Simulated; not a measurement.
## Y on Zr(0001): change of the work function

Aim: the work function of Zr(0001) at several coverages of Y (hcp site), and the dipole that each adsorbate carries.

Program: an electronic-structure code. Level of theory: plane-wave DFT, PBE, built-in PAW. Results are calculated unless marked as measured.

## Step 1: Set-up

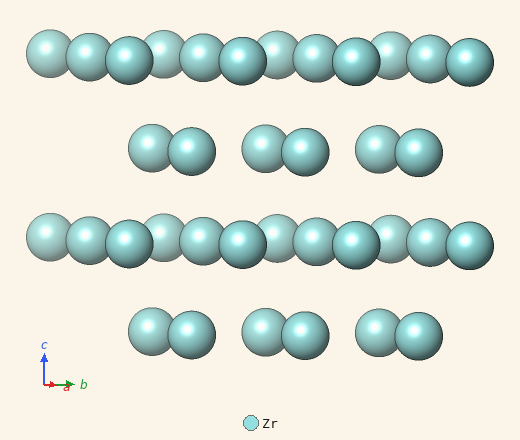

Start, viewed from the side, with the c axis up; zirconium light teal. 2×3×1 cells are drawn. Some periodic images of atoms are drawn too.

The cell holds 4 atoms: 4 Zr. Cell: a = 3.230 Å, b = 3.230 Å, c = 25.718 Å, α = 90.0°, β = 90.0°, γ = 60.0°. Vacuum lies along c.

## Step 2: The clean slab

The bare slab comes first, as the zero from which every change is counted. The two lowest layers are held at bulk places and the upper ones relax. The dipole correction removes the false field that a one-sided slab makes across the periodic vacuum, so each face gets a flat vacuum level of its own.

Contents of input.yaml:

```yaml
crystal:
  lattice:
    - [3.23, 0.0, 0.0]
    - [1.615, 2.7972620542, 0.0]
    - [0.0, 0.0, 25.718085]
  atoms:
    - { symbol: Zr, position: [0.6666666667, 0.6666666667, 0.3499482951] }
    - { symbol: Zr, position: [0.0, 0.0, 0.449982765] }
    - { symbol: Zr, position: [0.6666666667, 0.6666666667, 0.550017235] }
    - { symbol: Zr, position: [0.0, 0.0, 0.6500517049] }
kpoints:
  mp_grid: { grid: [11, 11, 1] }
hamiltonian:
  xc: pbe
scf:
  occupations: { method: fermi_dirac, width: 0.1 }
  convergence: { dr2_threshold: 1.0e-08 }
efield:
  axis: 3
  dipole_correction: true
  ramp_position: 0.97
  ramp_width: 0.06
relax:
  f_tol: 0.02
  max_steps: 60
  constraints: [{ sites: [0, 1] }]
output:
  write_potential: true
  write_density: true
  volumetric_format: npy
```

Launch:

```bash
dft run input.yaml --threads 4 --pin off --max-ram 12288MiB --backend cpu --events-out ev --progress --plain --runs-dir out
```

Numbers of over 12 decimals in the logs are rounded to 6 here.

Output:

```text
Engine: dft, aarch64-unknown-linux-gnu
Pseudopotentials: kind: paw
Pseudopotential: Zr, paw, valence charge 12, recommended cutoff 420 eV (normal), Zr.paw
Functional definition: PBE
  parameter kappa = 0.804
  parameter beta = 0.066725
  exchange = pbe_x(kappa = kappa, mu = beta*pi^2/3)
  correlation = pbe_c(beta = beta)
Crystal: 4 atoms, lattice volume = 232.367 Å³
Basis set: ecut = 420 eV, 4609 PW (Γ), exchange–correlation on 48×48×360 points (8 copies of the dense FFT grid, shifted against one another)
Bands: 29, of which v1, the nominal top of the filled ones, is band 24 counted from 1 (23 counted from 0)
Symmetry: 6 space group operations
k-points: 16 of 121 (time reversal used)
Non-local potential: Zr, projectors of the file, l = 0: 3, l = 1: 2, l = 2: 2, l = 3: 2
PAW form: soft (Blöchl's): semilocal exchange-correlation on the pseudo side does not see the compensation charge
PAW one-centre angular grid: Zr, 590 points (default); XC on 64 Gauss nodes
Initial density: superposition of atomic densities (neutral atoms: chi_scale 0, normalization atom), corrected by the library's trained network
Initial wavefunctions: pseudopotential atomic-orbital guess
Functional: x = pbe(κ = 0.804, μ = 0.219515), c = pbe(β = 0.066725)
SCF iter   1: F=—  HF=-16733.554771 eV  |F-HF|=—  |Δ(HF+E_count)|=         —  Δρ=4.50e-3  dr2=5.38e-1  ethr=1.77e-3  p=-0.000 e·Å  D=-3.08e-14 V/Å  ΔV_dip=0.00 eV  dr2_dipole=3.39e-6  V_vac-E_F(+/−)=4.14/4.13 eV  ⟨swp⟩=5.8  Hψ=4491  notcnv=0
efield: sawtooth ramp at fractional position 0.9700 (set: `efield.ramp_position`, or a place that a band, a saddle search or an elastic batch's reference lends), width 0.0600; the density the first Hamiltonian is built on has a dipole p = -0.000 e·Å; the dipole correction subtracts the counter field D = -3.08e-14 V/Å, which shifts the + side's vacuum level by +0.00 eV against the − side's; the planar-averaged density in the ramp window peaks in size at 2.6e-5 e/Å³
automatic band count: the SCF goes on with 34 bands, as 29 were too few: the levels above may hold too much charge
preconditioner: auto → LDOS  [metal: Δε(μ)=0.019 eV  Ē_g=3.165 eV  σ=0.100 eV  W_gap=0.05  n_scr=16 (ndim 8)  ℏωp=9.7 eV  f_vac=0.521  D(μ)=7.10/eV (n_scr^D=48)  β→1.0]
SCF iter   2: F=—  HF=-16733.544664 eV  |F-HF|=—  |Δ(HF+E_count)|=   1.01e-2  Δρ=1.12e-3  dr2=1.20e-2  ethr=1.12e-3  p=0.000 e·Å  D=4.93e-5 V/Å  ΔV_dip=-0.00 eV  dr2_dipole=2.80e-6  V_vac-E_F(+/−)=4.16/4.16 eV  ⟨swp⟩=1.7  Hψ=689  notcnv=0
SCF iter   3: F=—  HF=-16733.545011 eV  |F-HF|=—  |Δ(HF+E_count)|=   3.46e-4  Δρ=3.70e-4  dr2=1.92e-3  ethr=2.49e-5  p=0.000 e·Å  D=1.64e-5 V/Å  ΔV_dip=-0.00 eV  dr2_dipole=1.15e-7  V_vac-E_F(+/−)=4.18/4.18 eV  ⟨swp⟩=1.6  Hψ=632  notcnv=0
SCF iter   4: F=—  HF=-16733.545086 eV  |F-HF|=—  |Δ(HF+E_count)|=   7.50e-5  Δρ=1.21e-4  dr2=6.34e-5  ethr=4.00e-6  p=0.000 e·Å  D=8.03e-6 V/Å  ΔV_dip=-0.00 eV  dr2_dipole=7.47e-10  V_vac-E_F(+/−)=4.18/4.18 eV  ⟨swp⟩=1.4  Hψ=613  notcnv=0
SCF iter   5: F=—  HF=-16733.545104 eV  |F-HF|=—  |Δ(HF+E_count)|=   1.82e-5  Δρ=4.26e-5  dr2=5.20e-6  ethr=1.32e-7  p=0.000 e·Å  D=4.51e-6 V/Å  ΔV_dip=-0.00 eV  dr2_dipole=1.43e-9  V_vac-E_F(+/−)=4.18/4.18 eV  ⟨swp⟩=2.5  Hψ=874  notcnv=0
SCF iter   6: F=—  HF=-16733.544976 eV  |F-HF|=—  |Δ(HF+E_count)|=   1.28e-4  Δρ=1.53e-5  dr2=1.02e-6  ethr=1.08e-8  p=0.000 e·Å  D=2.22e-6 V/Å  ΔV_dip=-0.00 eV  dr2_dipole=8.70e-11  V_vac-E_F(+/−)=4.18/4.18 eV  ⟨swp⟩=2.2  Hψ=861  notcnv=0
SCF iter   7: F=—  HF=-16733.544976 eV  |F-HF|=—  |Δ(HF+E_count)|=   5.43e-7  Δρ=4.93e-6  dr2=7.49e-8  ethr=2.13e-9  p=0.000 e·Å  D=1.14e-6 V/Å  ΔV_dip=-0.00 eV  dr2_dipole=5.96e-12  V_vac-E_F(+/−)=4.18/4.18 eV  ⟨swp⟩=2.0  Hψ=766  notcnv=0
SCF iter   8: F=-16733.544976 eV  HF=-16733.544976 eV  |F-HF|=3.63e-8  |Δ(HF+E_count)|=   8.85e-8  Δρ=1.39e-6  dr2=4.31e-9  ethr=2.08e-11  p=0.000 e·Å  D=5.98e-7 V/Å  ΔV_dip=-0.00 eV  dr2_dipole=2.69e-14  V_vac-E_F(+/−)=4.18/4.18 eV  ⟨swp⟩=9.7  Hψ=3557  notcnv=0
SCF 1 converged in 8 iterations: F = -16733.544976 eV  dr2 = 4.31e-9
  greatest PAW one-centre occupation: 0.996 electrons in one spin orbital (limit 2), on the Zr atom at site 0 (counted from 0), in its partial waves of l = 0
relax step   1: F+E_penalty+E_count = -16733.54497623 eV  Δ(F+E_penalty+E_count) = +0.000e0 eV  max|allowed force component| = 6.182e-1 eV/Å  Δτ_max = 0.0000 Å  (8 SCF iters, accepted)
Bands: 34, of which v1, the nominal top of the filled ones, is band 24 counted from 1 (23 counted from 0)
Initial density: handed on by an earlier stage of this run
Initial wavefunctions: those handed on with the density
SCF iter   1: F=—  HF=-16733.684462 eV  |F-HF|=—  |Δ(HF+E_count)|=         —  Δρ=8.27e-3  dr2=2.96e0  ethr=3.10e-3  p=0.000 e·Å  D=5.42e-7 V/Å  ΔV_dip=-0.00 eV  dr2_dipole=4.74e-1  V_vac-E_F(+/−)=4.17/4.17 eV  ⟨swp⟩=3.7  Hψ=1345  notcnv=0
efield: sawtooth ramp at fractional position 0.9700 (set: `efield.ramp_position`, or a place that a band, a saddle search or an elastic batch's reference lends), width 0.0600; the density the first Hamiltonian is built on has a dipole p = 0.000 e·Å; the dipole correction subtracts the counter field D = 5.42e-7 V/Å, which shifts the + side's vacuum level by -0.00 eV against the − side's; the planar-averaged density in the ramp window peaks in size at 6.5e-7 e/Å³
preconditioner: auto → LDOS  [metal: Δε(μ)=0.020 eV  Ē_g=3.215 eV  σ=0.100 eV  W_gap=0.05  n_scr=16 (ndim 8)  ℏωp=9.7 eV  f_vac=0.524  D(μ)=6.30/eV (n_scr^D=18)  β→1.0]
SCF iter   2: F=—  HF=-16733.584599 eV  |F-HF|=—  |Δ(HF+E_count)|=   9.99e-2  Δρ=4.08e-3  dr2=1.98e-1  ethr=3.10e-3  p=0.006 e·Å  D=5.05e-3 V/Å  ΔV_dip=-0.13 eV  dr2_dipole=2.77e-3  V_vac-E_F(+/−)=4.07/4.20 eV  ⟨swp⟩=2.2  Hψ=914  notcnv=0
SCF iter   3: F=—  HF=-16733.572871 eV  |F-HF|=—  |Δ(HF+E_count)|=   1.17e-2  Δρ=1.72e-3  dr2=3.18e-2  ethr=4.12e-4  p=0.003 e·Å  D=2.20e-3 V/Å  ΔV_dip=-0.06 eV  dr2_dipole=1.11e-3  V_vac-E_F(+/−)=4.14/4.19 eV  ⟨swp⟩=2.0  Hψ=886  notcnv=0
SCF iter   4: F=—  HF=-16733.568128 eV  |F-HF|=—  |Δ(HF+E_count)|=   4.74e-3  Δρ=3.41e-4  dr2=1.49e-3  ethr=6.63e-5  p=0.003 e·Å  D=2.62e-3 V/Å  ΔV_dip=-0.07 eV  dr2_dipole=6.01e-4  V_vac-E_F(+/−)=4.12/4.19 eV  ⟨swp⟩=2.3  Hψ=786  notcnv=0
SCF iter   5: F=—  HF=-16733.568177 eV  |F-HF|=—  |Δ(HF+E_count)|=   4.89e-5  Δρ=8.43e-5  dr2=3.71e-5  ethr=3.10e-6  p=0.003 e·Å  D=2.43e-3 V/Å  ΔV_dip=-0.06 eV  dr2_dipole=2.30e-6  V_vac-E_F(+/−)=4.12/4.19 eV  ⟨swp⟩=1.8  Hψ=764  notcnv=0
[...]
SCF iter   3: F=—  HF=-16733.586018 eV  |F-HF|=—  |Δ(HF+E_count)|=   1.12e-3  Δρ=8.04e-4  dr2=5.99e-3  ethr=4.21e-5  p=0.002 e·Å  D=1.19e-3 V/Å  ΔV_dip=-0.03 eV  dr2_dipole=8.58e-5  V_vac-E_F(+/−)=4.15/4.18 eV  ⟨swp⟩=2.0  Hψ=921  notcnv=0
SCF iter   4: F=—  HF=-16733.584984 eV  |F-HF|=—  |Δ(HF+E_count)|=   1.03e-3  Δρ=1.49e-4  dr2=1.33e-4  ethr=1.25e-5  p=0.001 e·Å  D=7.53e-4 V/Å  ΔV_dip=-0.02 eV  dr2_dipole=8.30e-6  V_vac-E_F(+/−)=4.16/4.18 eV  ⟨swp⟩=2.1  Hψ=717  notcnv=0
SCF iter   5: F=—  HF=-16733.584995 eV  |F-HF|=—  |Δ(HF+E_count)|=   1.11e-5  Δρ=4.96e-5  dr2=1.77e-5  ethr=2.78e-7  p=0.001 e·Å  D=5.34e-4 V/Å  ΔV_dip=-0.01 eV  dr2_dipole=1.90e-8  V_vac-E_F(+/−)=4.17/4.18 eV  ⟨swp⟩=2.0  Hψ=734  notcnv=0
SCF iter   6: F=—  HF=-16733.584990 eV  |F-HF|=—  |Δ(HF+E_count)|=   5.16e-6  Δρ=1.34e-5  dr2=1.28e-6  ethr=3.69e-8  p=0.001 e·Å  D=4.87e-4 V/Å  ΔV_dip=-0.01 eV  dr2_dipole=1.21e-8  V_vac-E_F(+/−)=4.17/4.18 eV  ⟨swp⟩=2.2  Hψ=753  notcnv=0
SCF iter   7: F=—  HF=-16733.584860 eV  |F-HF|=—  |Δ(HF+E_count)|=   1.30e-4  Δρ=3.66e-6  dr2=8.62e-8  ethr=2.67e-9  p=0.001 e·Å  D=4.61e-4 V/Å  ΔV_dip=-0.01 eV  dr2_dipole=2.07e-8  V_vac-E_F(+/−)=4.17/4.18 eV  ⟨swp⟩=2.2  Hψ=826  notcnv=0
SCF iter   8: F=—  HF=-16733.584860 eV  |F-HF|=—  |Δ(HF+E_count)|=   3.13e-8  Δρ=1.38e-6  dr2=1.24e-8  ethr=2.08e-11  p=0.001 e·Å  D=4.60e-4 V/Å  ΔV_dip=-0.01 eV  dr2_dipole=2.78e-9  V_vac-E_F(+/−)=4.17/4.18 eV  ⟨swp⟩=9.6  Hψ=3594  notcnv=0
SCF iter   9: F=-16733.584860 eV  HF=-16733.584860 eV  |F-HF|=1.09e-11  |Δ(HF+E_count)|=   1.08e-8  Δρ=3.20e-7  dr2=6.26e-10  ethr=2.08e-11  p=0.001 e·Å  D=4.60e-4 V/Å  ΔV_dip=-0.01 eV  dr2_dipole=1.33e-11  V_vac-E_F(+/−)=4.17/4.18 eV  ⟨swp⟩=8.4  Hψ=3091  notcnv=0
SCF 3 converged in 9 iterations: F = -16733.584860 eV  dr2 = 6.26e-10
relax step   3: F+E_penalty+E_count = -16733.58485971 eV  Δ(F+E_penalty+E_count) = -1.682e-2 eV  max|allowed force component| = 5.915e-2 eV/Å  Δτ_max = 0.0630 Å  (9 SCF iters, accepted)
SCF iter   1: F=—  HF=-16733.585866 eV  |F-HF|=—  |Δ(HF+E_count)|=         —  Δρ=5.38e-4  dr2=6.58e-3  ethr=3.87e-4  p=0.001 e·Å  D=4.60e-4 V/Å  ΔV_dip=-0.01 eV  dr2_dipole=2.22e-5  V_vac-E_F(+/−)=4.17/4.18 eV  ⟨swp⟩=2.0  Hψ=863  notcnv=0
efield: sawtooth ramp at fractional position 0.9700 (set: `efield.ramp_position`, or a place that a band, a saddle search or an elastic batch's reference lends), width 0.0600; the density the first Hamiltonian is built on has a dipole p = 0.001 e·Å; the dipole correction subtracts the counter field D = 4.60e-4 V/Å, which shifts the + side's vacuum level by -0.01 eV against the − side's; the planar-averaged density in the ramp window peaks in size at 5.6e-7 e/Å³
preconditioner: auto → LDOS  [metal: Δε(μ)=0.067 eV  Ē_g=3.188 eV  σ=0.100 eV  W_gap=0.16  n_scr=16 (ndim 8)  ℏωp=9.7 eV  f_vac=0.523  D(μ)=6.61/eV (n_scr^D=36)  β→1.0]
SCF iter   2: F=—  HF=-16733.585519 eV  |F-HF|=—  |Δ(HF+E_count)|=   3.46e-4  Δρ=3.07e-4  dr2=1.47e-3  ethr=1.37e-5  p=0.001 e·Å  D=1.09e-3 V/Å  ΔV_dip=-0.03 eV  dr2_dipole=2.81e-5  V_vac-E_F(+/−)=4.15/4.18 eV  ⟨swp⟩=2.1  Hψ=759  notcnv=0
SCF iter   3: F=—  HF=-16733.585433 eV  |F-HF|=—  |Δ(HF+E_count)|=   8.60e-5  Δρ=9.32e-5  dr2=7.15e-5  ethr=3.05e-6  p=0.001 e·Å  D=7.66e-4 V/Å  ΔV_dip=-0.02 eV  dr2_dipole=1.21e-6  V_vac-E_F(+/−)=4.16/4.18 eV  ⟨swp⟩=2.1  Hψ=698  notcnv=0
SCF iter   4: F=—  HF=-16733.585417 eV  |F-HF|=—  |Δ(HF+E_count)|=   1.63e-5  Δρ=2.69e-5  dr2=2.79e-6  ethr=1.49e-7  p=0.001 e·Å  D=7.54e-4 V/Å  ΔV_dip=-0.02 eV  dr2_dipole=2.11e-10  V_vac-E_F(+/−)=4.16/4.18 eV  ⟨swp⟩=2.0  Hψ=895  notcnv=0
SCF iter   5: F=—  HF=-16733.585287 eV  |F-HF|=—  |Δ(HF+E_count)|=   1.30e-4  Δρ=6.89e-6  dr2=3.47e-7  ethr=5.82e-9  p=0.001 e·Å  D=7.14e-4 V/Å  ΔV_dip=-0.02 eV  dr2_dipole=1.13e-10  V_vac-E_F(+/−)=4.16/4.18 eV  ⟨swp⟩=2.2  Hψ=784  notcnv=0
SCF iter   6: F=—  HF=-16733.585287 eV  |F-HF|=—  |Δ(HF+E_count)|=   1.13e-7  Δρ=2.68e-6  dr2=7.62e-8  ethr=7.23e-10  p=0.001 e·Å  D=6.86e-4 V/Å  ΔV_dip=-0.02 eV  dr2_dipole=3.94e-9  V_vac-E_F(+/−)=4.16/4.18 eV  ⟨swp⟩=2.6  Hψ=883  notcnv=0
SCF iter   7: F=-16733.585287 eV  HF=-16733.585287 eV  |F-HF|=6.29e-10  |Δ(HF+E_count)|=   7.43e-9  Δρ=1.11e-6  dr2=8.29e-9  ethr=2.08e-11  p=0.001 e·Å  D=6.67e-4 V/Å  ΔV_dip=-0.02 eV  dr2_dipole=1.07e-9  V_vac-E_F(+/−)=4.17/4.18 eV  ⟨swp⟩=6.9  Hψ=3584  notcnv=0
SCF 4 converged in 7 iterations: F = -16733.585287 eV  dr2 = 8.29e-9
relax step   4: F+E_penalty+E_count = -16733.58528726 eV  Δ(F+E_penalty+E_count) = -4.275e-4 eV  max|allowed force component| = 7.703e-3 eV/Å  Δτ_max = 0.0131 Å  (7 SCF iters, accepted)
NSCF: frozen V_eff on 16 k-points
the band table was solved once a step of the walk had ended and its energy, with any forces and stress, was formed, with the checks that follow a solve (2456 applications of the Hamiltonian). They found nothing against the state; the energy, forces and stress were not computed again (output.eigenvalues in the input reference)
WARN: The output density's exchange-correlation potential varies sharply where the density is thin. Do not read a vacuum level from v_tot or v_xc, or from such a field of the output density. On a cell that repeats whose density bears no net charge and no dipole along the vacuum's axis use v_es (v_loc + v_h of the components); under efield.dipole_correction with no amplitude use v_es + v_field, which holds any externa [...]
SCF converged after 7 iterations
Free energy (F): -16733.585287 eV
Harris-Foulkes:  -16733.585287 eV  (|F-HF|=6.29e-10)
Internal energy: -16733.368324 eV  (E = F + TS)
E sigma→0 (E₀):  -16733.476806 eV
Entropy (-TS):   -0.216963 eV (-54.241 meV/atom)
Fermi energy:    3.217433 eV
Dipole field:    D = 0.000626 V/Å  (p = 0.000804 e·Å, saw-weighted, corrected)
Work function:   Φ+ = 4.1661 eV   Φ− = 4.1822 eV
Levels:          The Fermi level and band energies are counted from a zero that moves with the ramp; work functions are not
--- Per-component energies (eV) ---
  E_band       = -903.779155
  E_kinetic    = 1326.057638
  E_local      = -39090.093251  (includes V_loc(G=0)·N_el)
  E_nonlocal   = 323.557454
  E_hartree    = 18808.902762
  E_xc         = -642.858457
  E_vxc        = -758.633838  (∫ρ·V_xc dr)
  E_paw        = -11816.665826  (= ΣΔE_a)
  E_vpaw       = -322.473049  (= ΣTr[D̂ρ^β])
  E_aug_tail   = 0.000098  (compensation charges beyond the density's cutoff)
  E_efield     = 0.000000  (sawtooth field / dipole correction)
  E_vefield    = -0.000458  (∫n·V_field dr)
  E_ewald      = 14357.731257
  E_smearing   = -0.216963  (= −TS)
  E_closure    = 0.000000  (closes the sum)
  Σ components = -16733.585287   (vs F -16733.585287, Δ=0.00e0)
--- Forces (eV/Å), atoms counted from 1 ---
  atom   1  Zr     0.00000000    -0.00000000     0.46037742
  atom   2  Zr    -0.00000000     0.00000000    -0.45826544
  atom   3  Zr     0.00000000    -0.00000000    -0.00770255
  atom   4  Zr    -0.00000000     0.00000000     0.00559635
  max |Σ_I F_I| component: 5.78e-6 eV/Å
--- Band table (eV; the first three rows and the last of 16) ---
  k-point 0: bands = [... 20 lower, 2.9746, 3.2786, 3.7894, 3.8600, 3.9934, 3.9934, 4.0847, 4.0847, ... 6 higher]
  k-point 1: bands = [... 20 lower, 2.8584, 3.2471, 3.5268, 3.5933, 3.8225, 3.9566, 4.1668, 4.1967, ... 6 higher]
  k-point 2: bands = [... 20 lower, 2.4999, 2.8384, 2.9873, 3.2796, 3.4361, 3.6367, 4.0299, 4.2494, ... 6 higher]
  k-point 15: bands = [... 20 lower, 2.0280, 2.4502, 2.5587, 3.0569, 3.1628, 3.4868, 3.4889, 3.6003, ... 6 higher]
--- Relaxed structure (4 steps of the walk, 4 accepted, 0 SCFs on fresh bases) ---
  F+E_penalty+E_count = -16733.58528726 eV   max|allowed force component| = 7.703e-3 eV/Å
  atoms:
    - { symbol: Zr, position: [0.666667, 0.666667, 0.3499482951] }
    - { symbol: Zr, position: [0.0, 0.0, 0.449982765] }
    - { symbol: Zr, position: [0.666667, 0.666667, 0.553858] }
    - { symbol: Zr, position: [-1.4828691324855224e-18, -5.00276078563729e-19, 0.648581] }
```

Wall time 12 s (4 threads of Arm Neoverse V1, shared host); peak memory 0.56 GiB; 47 s of CPU time.

Relaxation path:

```
step  energy less that of the first step (eV)  largest force component (eV/Å)
   1                                   0.0000                          0.6182
   2                                  -0.0231                          0.4879
   3                                  -0.0399                          0.0591
   4                                  -0.0403                          0.0077
```

Forces are held to the 6 operations that the run works with; a distortion that breaks them can't arise in this run.

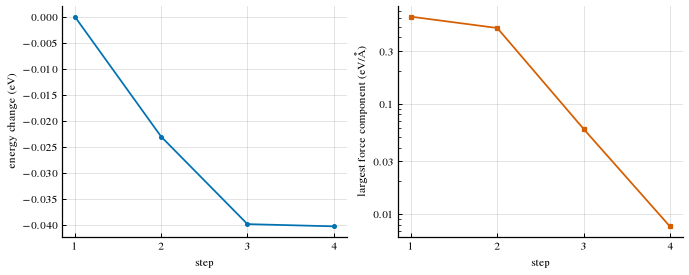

Energy and largest force along the relaxation.

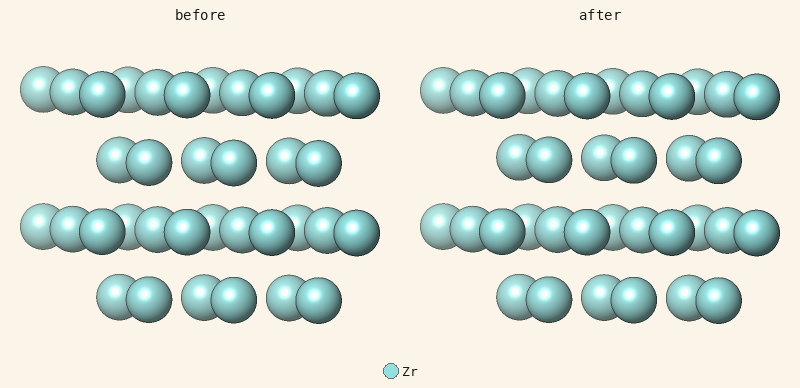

Before and after, at one scale.

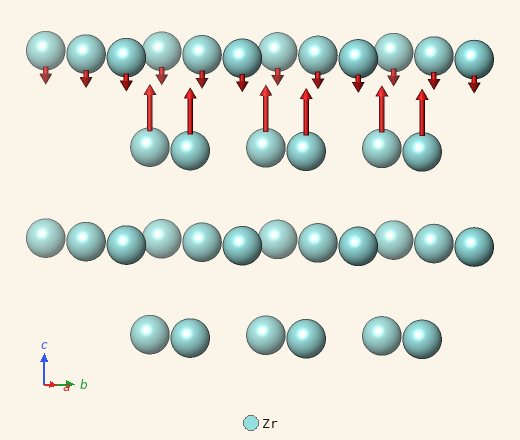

Displacements in the relaxation, exaggerated; the longest in the cell stands for 0.10 Å. 2×3×1 cells are drawn. Some periodic images of atoms are drawn too.

The atoms that moved most (Å):

```
atom     dx     dy      dz  length
 Zr3  0.000  0.000   0.099   0.099
 Zr4  0.000  0.000  -0.038   0.038
```

The relaxed structure:

```xyz
4
Lattice="3.2300 0.0000 0.0000 1.6150 2.7973 0.0000 0.0000 0.0000 25.7181" Properties=species:S:1:pos:R:3
Zr    3.2300    1.8648    9.0000
Zr    0.0000    0.0000   11.5727
Zr    3.2300    1.8648   14.2442
Zr    0.0000    0.0000   16.6803
```

Numbers from this step:

- energy at zero smearing: -16733.4768 eV
- work function, upper face: 4.166 eV
- dipole along the normal: 8.04e-4 e·Å

Running mean over 2.573 Å of the planar mean; the ramp of the sawtooth is left out. Table of electron's electrostatic potential energy less the Fermi level by z:

```
z (Å)  electron's electrostatic potential energy less the Fermi level (eV)
    4                                                                 4.18
    5                                                                 4.15
    6                                                                 3.92
    7                                                                 2.15
    8                                                                -5.13
    9                                                                -8.45
   10                                                                -8.32
   11                                                                -8.29
   12                                                                -8.16
   13                                                                -7.60
   14                                                                -8.24
   15                                                                -9.04
   16                                                                -9.04
   17                                                                -8.17
   18                                                                -2.51
   19                                                                 3.10
   20                                                                 4.04
   21                                                                 4.15
   22                                                                 4.16
```

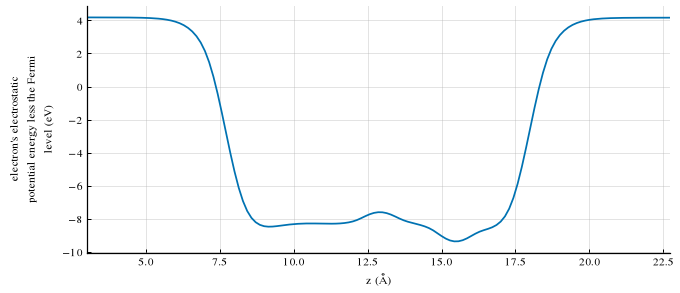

Electron's electrostatic potential energy less the Fermi level against z.

The relaxation took 4 steps and lowered the energy by 0.040 eV; the largest force on the free atoms ends at 0.0077 eV/Å.

The work function of the upper face is 4.17 eV.

(Part 1 of 6 ends here.)

[Logs are printed without paths, hosts, clocks, repeated set-up lines and the standing remarks that a program may print on its own settings, such as how far it seeks lower states.]

[Hosts, paths, dates, database ids (printed as entryN), source tags and the programs' standing remarks are cut or masked in the printed files.]

[Maps of the electrostatic potential energy from the program leave out the sawtooth potential of an applied field or a dipole correction, so their vacuum need not be flat; planar profiles and work functions include it.]
